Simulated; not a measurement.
**GaP (ordered beta-tin type): the structure under pressure**

Aim: for GaP (ordered beta-tin type), follow the structure under pressure.

Program: an electronic-structure code. Level of theory: DFT LDA, scalar-relativistic, plane waves, PAW. These are calculated values, not measurements.

## Step 1: The structure to begin with

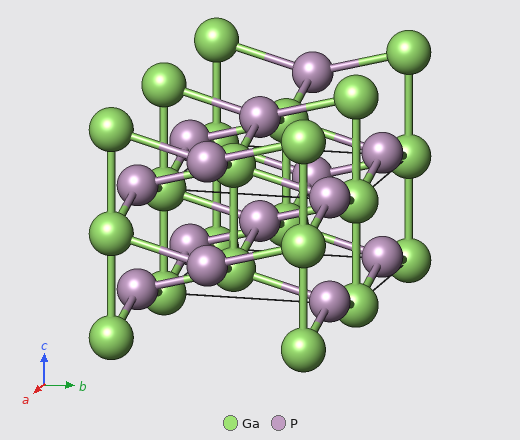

Start, viewed slightly off an axis; gallium green, phosphorus pink. 2×1×2 cells are drawn. Atoms on the faces are drawn again on the opposite ones. The cell drawn here is the conventional one.

Coordinates:

```
CELL_PARAMETERS angstrom
-2.37500 2.37500 1.27500
2.37500 -2.37500 1.27500
2.37500 2.37500 -1.27500
ATOMIC_POSITIONS crystal
Ga 0.00000 0.00000 0.00000
P 0.75000 0.25000 0.50000
```

## Step 2: Cell and atoms relaxed at 30.7 GPa

Input file input.yaml:

```yaml
crystal:
  lattice:
    - [-2.375, 2.375, 1.275]
    - [2.375, -2.375, 1.275]
    - [2.375, 2.375, -1.275]
  atoms:
    - { symbol: Ga, position: [0.0, 0.0, 0.0] }
    - { symbol: P, position: [0.75, 0.25, 0.5] }
scf:
  occupations: { method: gaussian, width: 0.1 }
output:
  forces: true
  stress: true
  eigenvalues: true
  write_density: true
  write_potential: true
  elf: true
  volumetric_format: npy
hamiltonian:
  xc: lda
basis:
  ecutwfc: 500
kpoints:
  mp_grid: { grid: [16, 16, 16] }
relax:
  f_tol: 0.005
  max_steps: 60
  cell: { stress_tol: 0.05, p_target: 30.7 }
```

The run is started by

```
dft run input.yaml --threads 4 --pin off --max-ram 10240MiB --backend cpu --events-out ev --progress --plain --runs-dir out
```

The log of the run:

```text
Warning: RAYON_NUM_THREADS=4 ignored (pool sized by the plan → 4); use --threads N
Engine: dft, x86_64-unknown-linux-gnu
Pseudopotentials: kind: paw
Pseudopotential: Ga, paw, valence charge 13, recommended cutoff 420 eV (normal), Ga.paw
Pseudopotential: P, paw, valence charge 5, recommended cutoff 420 eV (normal), P.paw
Functional definition: SPW92
  exchange = slater_x
  correlation = pw_c
Crystal: 2 atoms, lattice volume = 28.767 Å³
Basis set: ecut = 500 eV, 733 PW (Γ)
Bands: 13, of which v1, the nominal top of the filled ones, is band 9 counted from 1 (8 counted from 0)
Symmetry: 8 space group operations
Space group: I-4m2 (ITA 119), of the structure as read, at distance tolerance 3.1e-5 Å
k-points: 349 of 4096 (time reversal used)
Non-local potential: Ga, projectors of the file, l = 0: 2, l = 1: 2, l = 2: 3, l = 3: 1
Non-local potential: P, projectors of the file, l = 0: 2, l = 1: 2, l = 2: 2
PAW form: soft (Blöchl's): semilocal exchange-correlation on the pseudo side does not see the compensation charge
PAW frozen core: Ga, regenerated for the run's functional, and the local potential with it (the file was generated under x = pbe(κ = 0.804, μ = 0.2195149727645171), c = pbe(β = 0.06672455060314922))
PAW frozen core: P, regenerated for the run's functional, and the local potential with it (the file was generated under x = pbe(κ = 0.804, μ = 0.2195149727645171), c = pbe(β = 0.06672455060314922))
PAW one-centre angular grid: Ga, 590 points (default); XC on 64 Gauss nodes
PAW one-centre angular grid: P, 110 points (default); XC on 64 Gauss nodes
Initial density: superposition of atomic densities (neutral atoms: chi_scale 0, normalization atom), corrected by the library's trained network
Initial wavefunctions: pseudopotential atomic-orbital guess
Functional: x = slater, c = lda
SCF iter   1: F=—  HF=-4432.890833 eV  |F-HF|=—  |Δ(HF+E_count)|=         —  Δρ=6.97e-3  dr2=1.16e-2  ethr=1.77e-3  ⟨swp⟩=5.9  Hψ=28576  notcnv=0
preconditioner: auto → none  [metal: Δε(μ)=0.030 eV  Ē_g=16.221 eV  σ=0.100 eV  W_gap=0.16  n_scr=4 (ndim 8)  ℏωp=29.4 eV  f_vac=0.000  D(μ)=0.45/eV (n_scr^D=0)  sad-step TF]
SCF iter   2: F=—  HF=-4432.887373 eV  |F-HF|=—  |Δ(HF+E_count)|=   3.46e-3  Δρ=3.97e-3  dr2=4.23e-3  ethr=6.46e-5  ⟨swp⟩=1.1  Hψ=7412  notcnv=0
SCF iter   3: F=—  HF=-4432.886210 eV  |F-HF|=—  |Δ(HF+E_count)|=   1.16e-3  Δρ=8.18e-4  dr2=2.89e-4  ethr=2.35e-5  ⟨swp⟩=2.0  Hψ=5487  notcnv=0
SCF iter   4: F=—  HF=-4432.886045 eV  |F-HF|=—  |Δ(HF+E_count)|=   1.65e-4  Δρ=3.60e-4  dr2=3.48e-5  ethr=1.60e-6  ⟨swp⟩=2.0  Hψ=7629  notcnv=0
SCF iter   5: F=—  HF=-4432.886028 eV  |F-HF|=—  |Δ(HF+E_count)|=   1.62e-5  Δρ=5.11e-5  dr2=5.01e-7  ethr=1.93e-7  ⟨swp⟩=2.0  Hψ=7553  notcnv=0
SCF iter   6: F=-4432.886028 eV  HF=-4432.886028 eV  |F-HF|=6.45e-9  |Δ(HF+E_count)|=   3.61e-8  Δρ=1.44e-5  dr2=1.91e-8  ethr=5.56e-10  ⟨swp⟩=10.4  Hψ=32930  notcnv=0
SCF 1 converged in 6 iterations: F = -4432.886028 eV  dr2 = 1.91e-8
relax step   1: F+E_penalty+E_count = -4432.88602846 eV  Δ(F+E_penalty+E_count) = +0.000e0 eV  max|allowed force component| = 5.551e-17 eV/Å  Δτ_max = 0.0000 Å  P = +9.286 GPa  Ω = 28.767 Å³  (6 SCF iters, dr2 threshold 1.00e-7 eV, accepted)
Crystal: 2 atoms, lattice volume = 25.251 Å³
Basis set: ecut = 500 eV, 673 PW (Γ)
Initial density: handed on by an earlier stage of this run
Initial wavefunctions: those handed on with the density
iter 1 solved again at ethr=6.63e-5 eV; its pass at ethr=3.10e-3 eV (dr2=1.19e-2 eV) is discarded
SCF iter   1: F=—  HF=-4432.452620 eV  |F-HF|=—  |Δ(HF+E_count)|=         —  Δρ=7.52e-3  dr2=1.21e-2  ethr=6.63e-5  ⟨swp⟩=1.0  Hψ=32636  notcnv=0
preconditioner: auto → none  [metal: Δε(μ)=0.031 eV  Ē_g=16.937 eV  σ=0.100 eV  W_gap=0.17  n_scr=4 (ndim 8)  ℏωp=31.4 eV  f_vac=0.000  D(μ)=0.36/eV (n_scr^D=0)]
SCF iter   2: F=—  HF=-4432.448179 eV  |F-HF|=—  |Δ(HF+E_count)|=   4.44e-3  Δρ=2.74e-3  dr2=1.26e-3  ethr=6.63e-5  ⟨swp⟩=2.8  Hψ=8629  notcnv=0
SCF iter   3: F=—  HF=-4432.447585 eV  |F-HF|=—  |Δ(HF+E_count)|=   5.94e-4  Δρ=1.44e-3  dr2=3.20e-4  ethr=6.99e-6  ⟨swp⟩=2.0  Hψ=7574  notcnv=0
SCF iter   4: F=—  HF=-4432.447462 eV  |F-HF|=—  |Δ(HF+E_count)|=   1.23e-4  Δρ=3.42e-4  dr2=1.23e-5  ethr=1.78e-6  ⟨swp⟩=2.0  Hψ=7367  notcnv=0
SCF iter   5: F=—  HF=-4432.447459 eV  |F-HF|=—  |Δ(HF+E_count)|=   2.55e-6  Δρ=8.15e-5  dr2=6.30e-7  ethr=6.84e-8  ⟨swp⟩=2.0  Hψ=6420  notcnv=0
SCF iter   6: F=-4432.447460 eV  HF=-4432.447460 eV  |F-HF|=2.18e-9  |Δ(HF+E_count)|=   1.66e-7  Δρ=1.38e-5  dr2=1.79e-8  ethr=1.11e-9  ⟨swp⟩=9.0  Hψ=34123  notcnv=0
SCF 2 converged in 6 iterations: F = -4432.447460 eV  dr2 = 1.79e-8
relax step   2: F+E_penalty+E_count = -4432.44745954 eV  Δ(F+E_penalty+E_count) = +4.386e-1 eV  max|allowed force component| = 5.638e-17 eV/Å  Δτ_max = 0.0000 Å  P = +33.541 GPa  Ω = 25.251 Å³  energy of the carried Pulay correction = +3.254e-4 eV  (6 SCF iters, dr2 threshold 2.00e-7 eV, accepted)
Crystal: 2 atoms, lattice volume = 25.608 Å³
iter 1 solved again at ethr=1.11e-6 eV; its pass at ethr=3.10e-3 eV (dr2=2.01e-4 eV) is discarded
SCF iter   1: F=—  HF=-4432.520133 eV  |F-HF|=—  |Δ(HF+E_count)|=         —  Δρ=9.34e-4  dr2=1.70e-4  ethr=1.11e-6  ⟨swp⟩=2.0  Hψ=31276  notcnv=0
preconditioner: auto → none  [metal: Δε(μ)=0.011 eV  Ē_g=16.948 eV  σ=0.100 eV  W_gap=0.06  n_scr=4 (ndim 8)  ℏωp=31.1 eV  f_vac=0.000  D(μ)=0.35/eV (n_scr^D=0)]
SCF iter   2: F=—  HF=-4432.520069 eV  |F-HF|=—  |Δ(HF+E_count)|=   6.39e-5  Δρ=3.28e-4  dr2=1.99e-5  ethr=9.45e-7  ⟨swp⟩=2.8  Hψ=7518  notcnv=0
SCF iter   3: F=—  HF=-4432.520061 eV  |F-HF|=—  |Δ(HF+E_count)|=   8.69e-6  Δρ=1.60e-4  dr2=5.47e-6  ethr=1.10e-7  ⟨swp⟩=2.0  Hψ=7644  notcnv=0
SCF iter   4: F=-4432.520058 eV  HF=-4432.520058 eV  |F-HF|=2.41e-9  |Δ(HF+E_count)|=   2.64e-6  Δρ=3.48e-5  dr2=1.31e-7  ethr=1.11e-9  ⟨swp⟩=7.0  Hψ=33711  notcnv=0
SCF 3 converged in 4 iterations: F = -4432.520058 eV  dr2 = 1.31e-7
relax step   3: F+E_penalty+E_count = -4432.52005790 eV  Δ(F+E_penalty+E_count) = -7.260e-2 eV  max|allowed force component| = 5.551e-17 eV/Å  Δτ_max = 0.0000 Å  P = +30.335 GPa  Ω = 25.608 Å³  energy of the carried Pulay correction = +2.909e-4 eV  (4 SCF iters, dr2 threshold 2.00e-7 eV, accepted)
Crystal: 2 atoms, lattice volume = 25.587 Å³
iter 1 solved again at ethr=2.28e-7 eV; its pass at ethr=3.10e-3 eV (dr2=4.11e-5 eV) is discarded
SCF iter   1: F=—  HF=-4432.516953 eV  |F-HF|=—  |Δ(HF+E_count)|=         —  Δρ=4.20e-4  dr2=5.00e-5  ethr=2.28e-7  ⟨swp⟩=2.0  Hψ=30555  notcnv=0
preconditioner: auto → none  [metal: Δε(μ)=0.058 eV  Ē_g=16.938 eV  σ=0.100 eV  W_gap=0.32  n_scr=4 (ndim 8)  ℏωp=31.1 eV  f_vac=0.000  D(μ)=0.35/eV (n_scr^D=0)]
SCF iter   2: F=—  HF=-4432.516935 eV  |F-HF|=—  |Δ(HF+E_count)|=   1.72e-5  Δρ=1.55e-4  dr2=5.00e-6  ethr=2.28e-7  ⟨swp⟩=2.2  Hψ=5808  notcnv=0
SCF iter   3: F=—  HF=-4432.516934 eV  |F-HF|=—  |Δ(HF+E_count)|=   1.62e-6  Δρ=5.79e-5  dr2=8.41e-7  ethr=2.78e-8  ⟨swp⟩=2.0  Hψ=7650  notcnv=0
SCF iter   4: F=-4432.516933 eV  HF=-4432.516933 eV  |F-HF|=7.70e-9  |Δ(HF+E_count)|=   4.29e-7  Δρ=1.37e-5  dr2=1.76e-8  ethr=1.11e-9  ⟨swp⟩=9.9  Hψ=40801  notcnv=0
SCF 4 converged in 4 iterations: F = -4432.516933 eV  dr2 = 1.76e-8
  Residual-converged pass: ⟨swp⟩=1.0  Hψ=5951  notcnv=0  max |occ|·‖R‖ = 7.1e-9 eV (tolerance 1.0e-8 eV)  dr2=1.76e-8  dr2_onsite=7.59e-9  max |Δocc| = 2.9e-11
relax step   4: F+E_penalty+E_count = -4432.51693332 eV  Δ(F+E_penalty+E_count) = +3.125e-3 eV  max|allowed force component| = 1.249e-16 eV/Å  Δτ_max = 0.0000 Å  P = +30.532 GPa  Ω = 25.587 Å³  energy of the carried Pulay correction = +2.932e-4 eV  (4 SCF iters, dr2 threshold 2.00e-7 eV, accepted)
Crystal: 2 atoms, lattice volume = 25.573 Å³
iter 1 solved again at ethr=2.30e-7 eV; its pass at ethr=3.10e-3 eV (dr2=4.14e-5 eV) is discarded
SCF iter   1: F=—  HF=-4432.514378 eV  |F-HF|=—  |Δ(HF+E_count)|=         —  Δρ=4.11e-4  dr2=4.91e-5  ethr=2.30e-7  ⟨swp⟩=2.0  Hψ=30574  notcnv=0
preconditioner: auto → none  [metal: Δε(μ)=0.073 eV  Ē_g=16.942 eV  σ=0.100 eV  W_gap=0.39  n_scr=4 (ndim 8)  ℏωp=31.2 eV  f_vac=0.000  D(μ)=0.34/eV (n_scr^D=0)]
SCF iter   2: F=—  HF=-4432.514361 eV  |F-HF|=—  |Δ(HF+E_count)|=   1.68e-5  Δρ=1.52e-4  dr2=4.75e-6  ethr=2.30e-7  ⟨swp⟩=2.0  Hψ=5470  notcnv=0
SCF iter   3: F=—  HF=-4432.514360 eV  |F-HF|=—  |Δ(HF+E_count)|=   1.53e-6  Δρ=5.25e-5  dr2=7.10e-7  ethr=2.64e-8  ⟨swp⟩=2.0  Hψ=7641  notcnv=0
SCF iter   4: F=-4432.514359 eV  HF=-4432.514359 eV  |F-HF|=1.55e-8  |Δ(HF+E_count)|=   3.43e-7  Δρ=1.49e-5  dr2=2.19e-8  ethr=1.11e-9  ⟨swp⟩=10.0  Hψ=40996  notcnv=0
SCF 5 converged in 4 iterations: F = -4432.514359 eV  dr2 = 2.19e-8
  Residual-converged pass: ⟨swp⟩=1.0  Hψ=5949  notcnv=0  max |occ|·‖R‖ = 7.1e-9 eV (tolerance 1.0e-8 eV)  dr2=2.19e-8  dr2_onsite=1.16e-8  max |Δocc| = 9.0e-11
relax step   5: F+E_penalty+E_count = -4432.51435937 eV  Δ(F+E_penalty+E_count) = +2.574e-3 eV  max|allowed force component| = 5.378e-17 eV/Å  Δτ_max = 0.0000 Å  P = +30.697 GPa  Ω = 25.573 Å³  energy of the carried Pulay correction = +2.949e-4 eV  (4 SCF iters, dr2 threshold 2.00e-7 eV, accepted)
Initial wavefunctions: pseudopotential atomic-orbital guess (no wavefunctions were taken with the density)
iter 1 solved again at ethr=7.85e-7 eV; its pass at ethr=3.10e-3 eV (dr2=1.41e-4 eV) is discarded
SCF iter   1: F=—  HF=-4432.514087 eV  |F-HF|=—  |Δ(HF+E_count)|=         —  Δρ=5.82e-5  dr2=7.96e-8  ethr=7.85e-7  ⟨swp⟩=2.3  Hψ=37985  notcnv=0
eigensolver tolerance schedule: the retry pair's looser diagonalisation over-reported the residual by 1774.86 of it (diagonalisation noise at 0.82 of the residual, at the tolerance the schedule requests for it); recorded, not acted on — ethr = c·dr2/N_el stays at c = 1.0e-1
preconditioner: auto → none  [metal: Δε(μ)=0.075 eV  Ē_g=16.945 eV  σ=0.100 eV  W_gap=0.39  n_scr=4 (ndim 8)  ℏωp=31.2 eV  f_vac=0.000  D(μ)=0.34/eV (n_scr^D=0)]
SCF iter   2: F=—  HF=-4432.514086 eV  |F-HF|=—  |Δ(HF+E_count)|=   3.20e-7  Δρ=3.03e-5  dr2=2.75e-8  ethr=4.42e-10  ⟨swp⟩=2.0  Hψ=7641  notcnv=0
SCF iter   3: F=—  HF=-4432.514086 eV  |F-HF|=—  |Δ(HF+E_count)|=   5.22e-8  Δρ=9.06e-6  dr2=4.38e-9  ethr=1.53e-10  ⟨swp⟩=2.0  Hψ=7460  notcnv=0
SCF iter   4: F=—  HF=-4432.514086 eV  |F-HF|=—  |Δ(HF+E_count)|=   2.27e-9  Δρ=1.06e-6  dr2=5.48e-11  ethr=2.43e-11  ⟨swp⟩=2.0  Hψ=7666  notcnv=0
SCF iter   5: F=-4432.514086 eV  HF=-4432.514086 eV  |F-HF|=4.55e-12  |Δ(HF+E_count)|=  5.37e-11  Δρ=2.66e-7  dr2=2.26e-12  ethr=1.00e-12  ⟨swp⟩=5.7  Hψ=20893  notcnv=0
SCF 6 converged in 5 iterations: F = -4432.514086 eV  dr2 = 2.26e-12
relax step   6: F+E_penalty+E_count = -4432.51408647 eV  Δ(F+E_penalty+E_count) = +2.729e-4 eV  max|allowed force component| = 5.551e-17 eV/Å  Δτ_max = 0.0000 Å  P = +30.695 GPa  Ω = 25.573 Å³  stress off target by 2.37e-2 GPa  SCF on the basis re-selected at this cell (its energy is not comparable with the rows above)  (5 SCF iters)
basis re-selected at this cell: Δ(F+E_penalty+E_count) = +2.729e-4 eV, ΔP = -0.002 GPa vs the last step (what re-selecting the basis moved, of the pressure what is left beyond the Pulay correction that the steps carried, after the strain that the cell walked since its last selection, with what the two solves' SCF thresholds leave and, on support functions, any second-order correction that the steps lacked; it is no measure of the basis error at this ecutwfc). This SCF's stress stands 2.37e-2 GPa from its target on what of the cell is left free (relax.cell.stress_tol is 5.00e-2 GPa) and its largest allowed force component is 5.55e-17 eV/Å (relax.f_tol is 5.00e-3 eV/Å): within both
SCF converged after 5 iterations
Free energy (F): -4432.514086 eV
Harris-Foulkes:  -4432.514086 eV  (|F-HF|=4.55e-12)
Internal energy: -4432.512400 eV  (E = F + TS)
E sigma→0 (E₀):  -4432.513243 eV
Entropy (-TS):   -0.001686 eV (-0.843 meV/atom)
Fermi energy:    14.303471 eV
--- Per-component energies (eV) ---
  E_band       = 48.453233
  E_kinetic    = 196.029593
  E_local      = -1789.384146  (includes V_loc(G=0)·N_el)
  E_nonlocal   = 461.450425
  E_hartree    = 862.464589
  E_xc         = -135.344332
  E_vxc        = -126.299658  (∫ρ·V_xc dr)
  E_paw        = -2450.751142  (= ΣΔE_a)
  E_vpaw       = -418.272089  (= ΣTr[D̂ρ^β])
  E_aug_tail   = -0.000032  (compensation charges beyond the density's cutoff)
  E_ewald      = -1578.823186
  E_core_change = 1.845831  (= ΣΔE_core)
  E_smearing   = -0.001686  (= −TS)
  E_closure    = 0.000000  (closes the sum)
  Σ components = -4432.514086   (vs F -4432.514086, Δ=0.00e0)
--- Forces (eV/Å), atoms counted from 1 ---
  atom   1  Ga     0.00000000     0.00000000     0.00000000
  atom   2  P     -0.00000000     0.00000000     0.00000000
  max |Σ_I F_I| component: 1.11e-16 eV/Å
--- Stress (GPa, compression-positive) ---
       30.704476       0.000000       0.000000
        0.000000      30.704476       0.000000
        0.000000       0.000000      30.676313
  P = ⅓ Tr σ = 30.6951 GPa (306.951 kbar)
--- Band table (eV; the first three rows and the last of 349) ---
  k-point 0: bands = ["-2.2179", "-1.6374", "-1.3418", "-1.2714", "-1.0468", "-1.0468", "10.7021", "10.7021", "12.0930", "16.7387", "21.1896", "24.7462", "24.7462"]
  k-point 1: bands = ["-2.1682", "-1.6354", "-1.3386", "-1.2757", "-1.0465", "-1.0454", "9.9057", "10.7612", "12.7390", "17.0079", "21.1322", "23.4368", "24.3254"]
  k-point 2: bands = ["-2.0248", "-1.6254", "-1.3291", "-1.2877", "-1.0454", "-1.0415", "8.6392", "10.9371", "13.5572", "17.8005", "20.9405", "22.0999", "23.5194"]
  k-point 348: bands = ["-1.8914", "-1.7133", "-1.1121", "-1.0173", "-1.0173", "3.1910", "6.0242", "6.0242", "6.7323", "19.5765", "21.2992", "28.3667", "28.3667"]
--- Relaxed structure (5 steps of the walk, 5 accepted, 1 SCFs on fresh bases) ---
  F+E_penalty+E_count = -4432.51408647 eV   max|allowed force component| = 5.551e-17 eV/Å   (the final SCF, on the basis selected at the relaxed cell)
  cell:  # Å, volume = 25.5729 Å³
    - [-2.267602910976533, 2.267602910976533, 1.24332860993153]
    - [2.267602910976533, -2.267602910976533, 1.24332860993153]
    - [2.267602910976533, 2.267602910976533, -1.24332860993153]
  atoms:
    - { symbol: Ga, position: [-6.697401506168592e-35, -2.3771023874996226e-34, -1.5363092484010023e-34] }
    - { symbol: P, position: [0.75, 0.25, 0.5] }
```

Wall time 57 s (4 threads of Intel Xeon at 2.70GHz, shared host); peak memory 0.59 GiB.

The steps of the relaxation:

| step | E - E(step 1) (eV/cell) | largest force component (eV/Å) | pressure (GPa) | volume (Å³) |
| --- | --- | --- | --- | --- |
| 1 | 0.0000 | 0.0000 | 9.29 | 28.77 |
| 2 | 0.4386 | 0.0000 | 33.54 | 25.25 |
| 3 | 0.3660 | 0.0000 | 30.34 | 25.61 |
| 4 | 0.3691 | 0.0000 | 30.53 | 25.59 |
| 5 | 0.3717 | 0.0000 | 30.70 | 25.57 |
| 6 | 0.3719 | 0.0000 | 30.70 | 25.57 |

Step 1 is the start. Step 6 repeats the geometry before it on a plane-wave basis chosen anew for that cell, so its energy need not be comparable with the rows above.

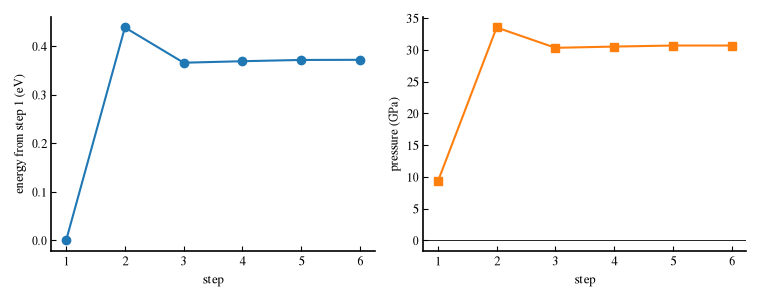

Energy and pressure along the relaxation.

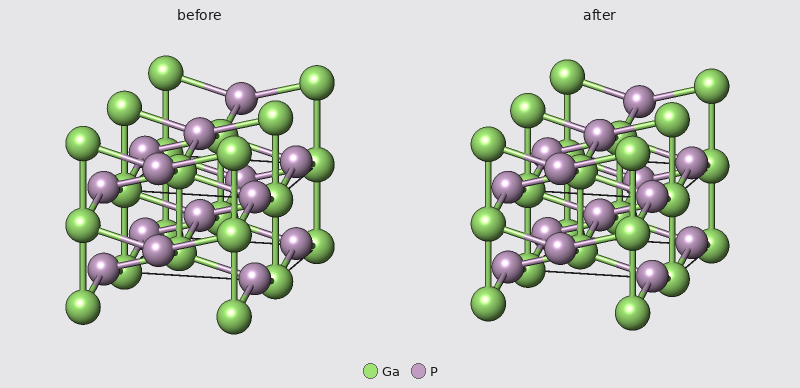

The structure before (left) and after (right) the relaxation, drawn at the same scale.

Lengths and angles in the start's conventional setting:

«Before» is this run's own start.

|  | before | after | change |
| --- | --- | --- | --- |
| a (Å) | 4.750 | 4.535 | -4.5 % |
| b (Å) | 4.750 | 4.535 | -4.5 % |
| c (Å) | 2.550 | 2.487 | -2.5 % |
| volume (Å³/atom) | 14.38 | 12.79 | -11.1 % |
| shortest distance (Å) | 2.459 | 2.351 | -4.4 % |
| space group (0.01 Å) | I-4m2 | I-4m2 | same |

The run keeps the 8 symmetry operations of the start, so it could not have lowered the symmetry.

The maps below are laid out on this run's own conventional cell (a, b, c = 4.535, 4.535, 2.487 Å).

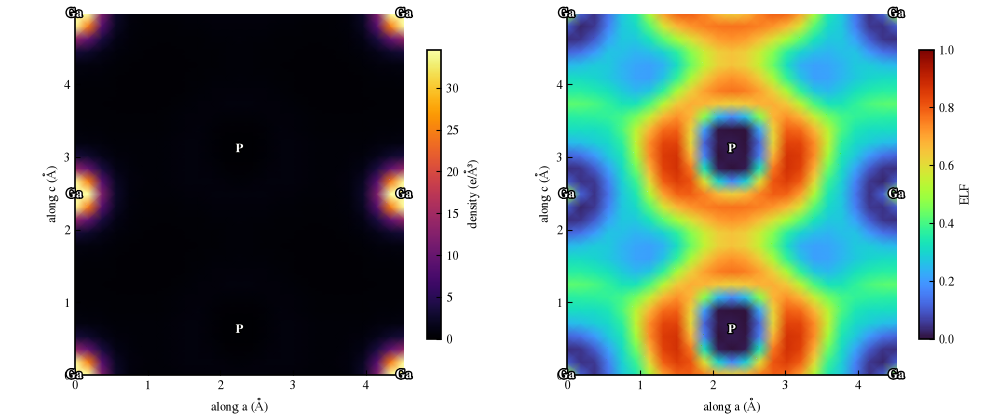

Density (left) and ELF (right) in a lattice plane of the grid's cell (edges 4.54 and 2.49 Å, at 0.000 of the third edge), which holds Ga and P. Only atoms in the plane are labelled; the density scale stops at 34.57 e/Å³. Both are smooth fields of the valence electrons: close to the nuclei they are not physical.

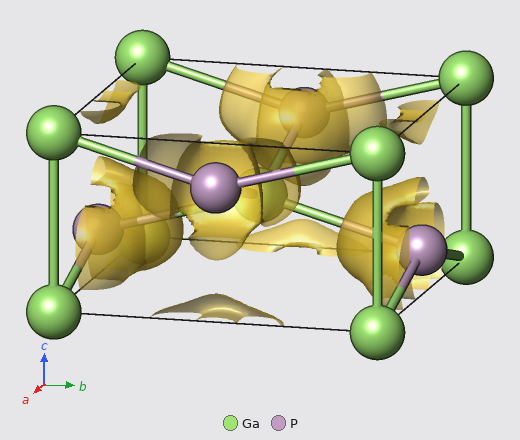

Surface of ELF = 0.71, drawn in one cell.

Outside the cores ELF peaks at 0.87 on the P–Ga line, 0.8 Å from P; 0.77 on the P–P line, 0.8 Å from P.

[end of part 1 of 3]
